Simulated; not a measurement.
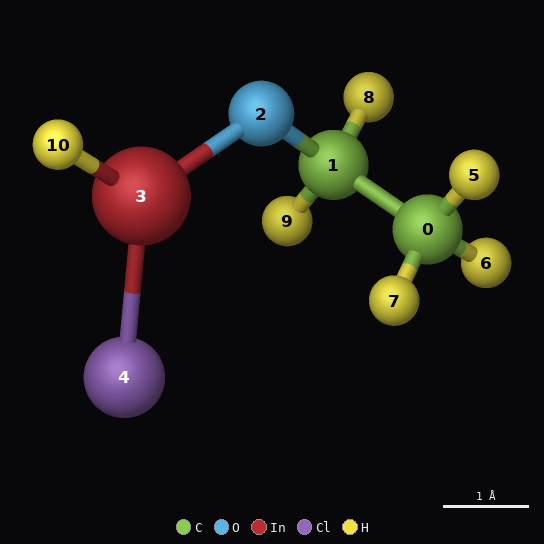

The structure as it stands in the input. Atoms are numbered from 0, in the order of the input.

The calculation was set up as follows.

```yaml
crystal:
  periodic: [false, false, false]
  atoms:
    - {symbol: C, position_ang: [-0.841896, 0.919430, 0.808268]}
    - {symbol: C, position_ang: [-0.896427, -0.432436, 0.131276]}
    - {symbol: O, position_ang: [0.295817, -1.164313, 0.310556]}
    - {symbol: In, position_ang: [1.905708, -0.853474, -0.772912]}
    - {symbol: Cl, position_ang: [1.449502, 0.656293, -2.493209]}
    - {symbol: H, position_ang: [-0.601564, 0.806856, 1.867759]}
    - {symbol: H, position_ang: [-1.802001, 1.435873, 0.723474]}
    - {symbol: H, position_ang: [-0.081343, 1.554680, 0.343153]}
    - {symbol: H, position_ang: [-1.704270, -1.033275, 0.566866]}
    - {symbol: H, position_ang: [-1.133248, -0.300109, -0.933015]}
    - {symbol: H, position_ang: [3.409743, -1.589526, -0.552217]}
basis:
  gaussian: {orbitals: def2-SVP}
hamiltonian: {xc: {name: revPBE}, dispersion: d3bjatm}
md: {timestep: 0.5 fs, n_steps: 20, ensemble: nvt_langevin, temperature: 500, initial_velocities: maxwell_boltzmann, friction: 0.01, seed: 28}
```

It was started with:

```sh
dft run in.yaml --threads 4 --pin off --events-out ev --progress --plain --max-ram 10444MiB
```

What the program printed (its end):

```
mean field -21907.04154647 eV, -805.0689277069 hartree, gradient 3.0e-5 eV, S^2 0.000000; 1 other end points of the search recorded, 0 dependent functions left out
the calculation of the forces begins
reference -21907.04160469 eV, -805.0689298461 hartree; 32, 32 occupied and 84, 84 virtual orbitals, 1318 factors
md step    20: t =    10.00 fs  T =   425.5 K  F+E_penalty+E_count = -21907.61130256 eV  E_kin = 0.605041 eV  (31 SCF iters)
Total energy: -21907.61136077 eV, -805.0898679961 hartree
Atom 0 at    -0.867693     1.009259     0.711260 Å, force     1.266135    -1.279694    -1.366659 eV/Å
Atom 1 at    -0.931829    -0.439095     0.062710 Å, force     0.268882     0.434627    -0.229266 eV/Å
Atom 2 at     0.266365    -1.207901     0.328715 Å, force    -0.662747     0.430064     0.176724 eV/Å
Atom 3 at     1.906376    -0.873357    -0.767686 Å, force     0.815450    -0.743625     0.342062 eV/Å
Atom 4 at     1.455566     0.686289    -2.438744 Å, force    -0.112872     0.554011    -0.593253 eV/Å
Atom 5 at    -0.378538     0.887375     1.675584 Å, force     0.200267    -0.013759     0.717801 eV/Å
Atom 6 at    -1.820636     1.504179     0.858031 Å, force    -0.789830     0.244814    -0.110653 eV/Å
Atom 7 at    -0.187783     1.639752     0.074396 Å, force    -0.412313    -0.107182     0.268035 eV/Å
Atom 8 at    -1.739532    -1.045445     0.536170 Å, force    -0.141470     0.220881    -0.215666 eV/Å
Atom 9 at    -1.092188    -0.368759    -1.072599 Å, force    -0.191799     0.034173     1.042712 eV/Å
Atom 10 at     3.384701    -1.784657    -0.572459 Å, force    -0.239703     0.225691    -0.031839 eV/Å
Dipole moment:     0.143242    -0.104674     0.141753 e Å
```

Self-consistency was reached.

Run time: a run of the calculation behind this (11 atoms in its input) took 19 s of wall time on 4 threads of Intel Xeon 6975P-C. The host was shared, so the time is rough. The program was a development build.
